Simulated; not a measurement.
# Which metal contacts 2H-MoSSe? The Schottky-Mott estimate

If a metal and one layer of 2H-MoSSe lined up by their vacuum levels alone, the barrier for electrons would be the work function less the affinity, and that for holes the ionisation energy less the work function. What does that give for common contact metals?

**Method.** Plane waves with PAW datasets (the program's set soft_2), PBE. Layers: cell and atoms relaxed with a dispersion term, band edges read against the vacuum level. Here the gap is 1.67 eV, the ionisation energy 5.23 eV and the affinity 3.56 eV, on the Se face, which meets the metal (the other face differs by +0.77 eV). Metals: relaxed slabs of 7 layers at the tabulated experimental lattice constant, Fermi-Dirac smearing of 0.1 eV, Ni with spin. Labels allow 0.1 eV either way.

Results:

| metal | work function (eV) | barrier for electrons (eV) | barrier for holes (eV) | by the rule |
| --- | --- | --- | --- | --- |
| Sc(0001) | 3.59 | 0.03 | 1.64 | at the conduction edge |
| Al(111) | 4.03 | 0.47 | 1.20 | favours electrons |
| Hf(0001) | 4.33 | 0.77 | 0.90 | mid-gap |
| Ti(0001) | 4.37 | 0.81 | 0.86 | mid-gap |
| Ag(111) | 4.49 | 0.93 | 0.74 | mid-gap |
| Mo(110) | 4.56 | 1.00 | 0.67 | favours holes |
| Cu(111) | 4.82 | 1.26 | 0.41 | favours holes |
| W(110) | 4.84 | 1.28 | 0.39 | favours holes |
| Ru(0001) | 5.01 | 1.45 | 0.22 | favours holes |
| Ni(111) | 5.06 | 1.50 | 0.17 | favours holes |
| Pd(111) | 5.24 | 1.68 | −0.01 | at the valence edge |
| Au(111) | 5.27 | 1.71 | −0.04 | at the valence edge |
| Pt(111) | 5.71 | 2.15 | −0.48 | no barrier for holes |

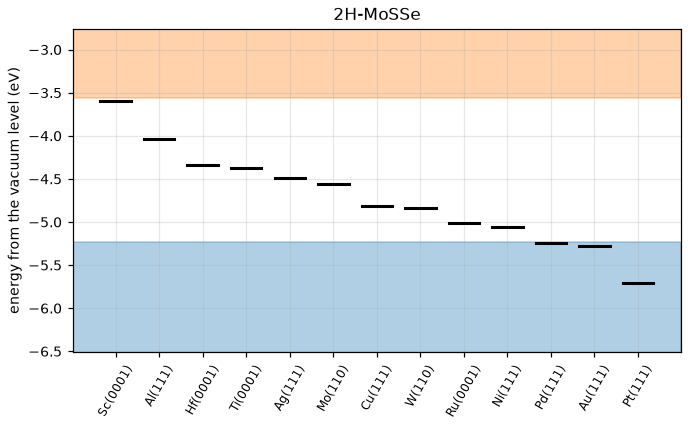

Fermi levels of the metals (black) against the layer's valence band (blue) and conduction band (orange).

What this shows: By the rule the Fermi level lies over the conduction edge for 0, inside the gap for 10 and under the valence edge for 3 of the 13 metals. The middle of the gap lies 4.40 eV under the vacuum level: metals with a smaller work function favour electrons, those with a larger one holes. Worked for Cu(111): 4.82 − 3.56 = 1.26 eV and 5.23 − 4.82 = 0.41 eV, which add up to the gap, 1.67 eV.

What the numbers leave out: This is the limit without any interaction. A real contact lowers the metal's work function by compressing its electron tail, moves charge and can pin the Fermi level, so barriers at bonded contacts depend far less on the metal; van der Waals contacts come nearer to the rule. The layer is built from a prototype, and its stability was not tested. PBE gaps usually lie under quasiparticle gaps, which makes the two barriers together too small, and a missing barrier can be an artefact of that. Spin-orbit coupling is left out; in such layers it splits the valence bands and can move the edges by a tenth of an eV or more. The table is a selection: not every member that was run is listed.

Wall times in the study that this comes from, which may hold more runs than are used here, on shared hosts:

| run | level | formula | atoms | k-mesh | cutoff | hardware | runs | wall time |
| --- | --- | --- | --- | --- | --- | --- | --- | --- |
| cell relaxation | PBE-D3(BJ) | MoSeS | 3 | 12×12×1 | 420 eV | 2 threads of Intel Xeon 6975P-C (Granite Rapids) | 1 | 27 s |
| SCF, bands and DOS | PBE-D3(BJ) | MoSeS | 3 | 18×18×1 | 420 eV | 2 threads of Intel Xeon 6975P-C (Granite Rapids) | 2 | 17 s each |
| SCF and bands | PBE-D3(BJ) | MoSeS | 3 | 18×18×1 | 420 eV | 2 threads of Intel Xeon 6975P-C (Granite Rapids) | 3 | 8.1 to 8.8 s each |
| SCF and bands | PBE, spin-orbit | MoSeS | 3 | 12×12×1 | 420 eV | 2 threads of Intel Xeon 6975P-C (Granite Rapids) | 2 | 27 s each |
| SCF | PBE | Sc | 7 | 14×14×1 | 420 eV to 1350 eV | 2 threads of Intel Xeon 6975P-C (Granite Rapids) | 3 | 40 s to 3.2 min each |
| SCF | LDA | Sc | 7 | 14×14×1 | 420 eV to 1061.2 eV | 2 threads of Intel Xeon 6975P-C (Granite Rapids) | 2 | 42 s to 3.1 min each |
| SCF | PBEsol | Sc | 7 | 14×14×1 | 420 eV | 2 threads of Intel Xeon 6975P-C (Granite Rapids) | 1 | 42 s |
| SCF | RPBE | Sc | 7 | 14×14×1 | 420 eV | 2 threads of Intel Xeon 6975P-C (Granite Rapids) | 1 | 43 s |
| SCF | r2SCAN | Sc | 7 | 14×14×1 | 500 eV | 2 threads of Intel Xeon 6975P-C (Granite Rapids) | 1 | 67 s |
| relaxation of atoms | PBE | Sc | 7 | 14×14×1 | 420 eV | 2 threads of Intel Xeon 6975P-C (Granite Rapids) | 1 | 50 s |
| SCF | PBE | Al | 7 | 16×16×1 | 420 eV to 570 eV | 2 threads of Arm Neoverse V2 | 3 | 8.6 to 12 s each |
| SCF | LDA | Al | 7 | 16×16×1 | 420 eV to 598.7 eV | 2 threads of Arm Neoverse V2 | 2 | 8.1 to 12 s each |
| SCF | PBEsol | Al | 7 | 16×16×1 | 420 eV | 2 threads of Arm Neoverse V2 | 1 | 7.6 s |
| SCF | RPBE | Al | 7 | 16×16×1 | 420 eV | 2 threads of Arm Neoverse V2 | 1 | 7.6 s |
| SCF | r2SCAN | Al | 7 | 16×16×1 | 500 eV | 2 threads of Arm Neoverse V2 | 1 | 16 s |
| relaxation of atoms | PBE | Al | 7 | 16×16×1 | 420 eV | 2 threads of Arm Neoverse V2 | 1 | 13 s |
| SCF | PBE | Hf | 7 | 15×15×1 | 420 eV to 1230 eV | 4 threads of Intel Xeon 6975P-C (Granite Rapids) | 3 | 51 s to 2.9 min each |
| SCF | LDA | Hf | 7 | 15×15×1 | 420 eV to 789.1 eV | 4 threads of Intel Xeon 6975P-C (Granite Rapids) | 2 | 45 to 48 s each |
| SCF | PBEsol | Hf | 7 | 15×15×1 | 420 eV | 4 threads of Intel Xeon 6975P-C (Granite Rapids) | 1 | 49 s |
| SCF | RPBE | Hf | 7 | 15×15×1 | 420 eV | 4 threads of Intel Xeon 6975P-C (Granite Rapids) | 1 | 49 s |
| SCF | r2SCAN | Hf | 7 | 15×15×1 | 500 eV | 4 threads of Intel Xeon 6975P-C (Granite Rapids) | 1 | 85 s |
| relaxation of atoms | PBE | Hf | 7 | 15×15×1 | 420 eV | 4 threads of Intel Xeon 6975P-C (Granite Rapids) | 1 | 2.8 min |
| SCF | PBE, spin-orbit | Hf | 7 | 15×15×1 | 420 eV | 4 threads of Intel Xeon 6975P-C (Granite Rapids) | 1 | 5.3 min |
| SCF | PBE | Ti | 7 | 16×16×1 | 420 eV to 1230 eV | 2 threads of Arm Neoverse N1 | 3 | 63 s to 7.6 min each |
| SCF | LDA | Ti | 7 | 16×16×1 | 420 eV to 1142.9 eV | 2 threads of Arm Neoverse N1 | 2 | 63 s to 6.5 min each |
| SCF | PBEsol | Ti | 7 | 16×16×1 | 420 eV | 2 threads of Arm Neoverse N1 | 1 | 62 s |
| SCF | RPBE | Ti | 7 | 16×16×1 | 420 eV | 2 threads of Arm Neoverse N1 | 1 | 60 s |
| SCF | r2SCAN | Ti | 7 | 16×16×1 | 500 eV | 2 threads of Arm Neoverse N1 | 1 | 2.1 min |
| relaxation of atoms | PBE | Ti | 7 | 16×16×1 | 420 eV | 2 threads of Arm Neoverse N1 | 1 | 3.1 min |
| SCF | PBE | various | 7 | 16×16×1 to 18×18×1 | 420 eV to 1800 eV | 4 threads of Arm Neoverse N1 | 24 | 37 s to 23 min each |
| SCF | LDA | various | 7 | 16×16×1 to 18×18×1 | 420 eV to 1251.7 eV | 4 threads of Arm Neoverse N1 | 16 | 36 s to 5.9 min each |
| SCF | PBEsol | various | 7 | 16×16×1 to 18×18×1 | 420 eV | 4 threads of Arm Neoverse N1 | 8 | 37 s to 1.7 min each |
| SCF | RPBE | various | 7 | 16×16×1 to 18×18×1 | 420 eV | 4 threads of Arm Neoverse N1 | 8 | 36 s to 1.7 min each |
| SCF | r2SCAN | various | 7 | 16×16×1 to 18×18×1 | 500 eV | 4 threads of Arm Neoverse N1 | 8 | 73 s to 3.1 min each |
| relaxation of atoms | PBE | various | 7 | 16×16×1 to 18×18×1 | 420 eV | 4 threads of Arm Neoverse N1 | 8 | 82 s to 4.4 min each |
| SCF | PBE, spin-orbit | various | 7 | 16×16×1 to 17×17×1 | 420 eV | 4 threads of Arm Neoverse N1 | 7 | 4.8 to 13 min each |
| SCF | PBE, spin-polarised | Ni | 7 | 19×19×1 | 420 eV to 1400 eV | 4 threads of Arm Neoverse N1 | 2 | 2.9 to 15 min each |
| SCF | LDA, spin-polarised | Ni | 7 | 19×19×1 | 420 eV to 1333.4 eV | 4 threads of Arm Neoverse N1 | 2 | 3.7 to 14 min each |
| SCF | PBEsol, spin-polarised | Ni | 7 | 19×19×1 | 420 eV | 4 threads of Arm Neoverse N1 | 1 | 2.9 min |
| SCF | RPBE, spin-polarised | Ni | 7 | 19×19×1 | 420 eV | 4 threads of Arm Neoverse N1 | 1 | 2.8 min |
| SCF | r2SCAN, spin-polarised | Ni | 7 | 19×19×1 | 500 eV | 4 threads of Arm Neoverse N1 | 1 | 34 min |
| relaxation of atoms | PBE, spin-polarised | Ni | 7 | 19×19×1 | 420 eV | 4 threads of Arm Neoverse N1 | 1 | 4.9 min |
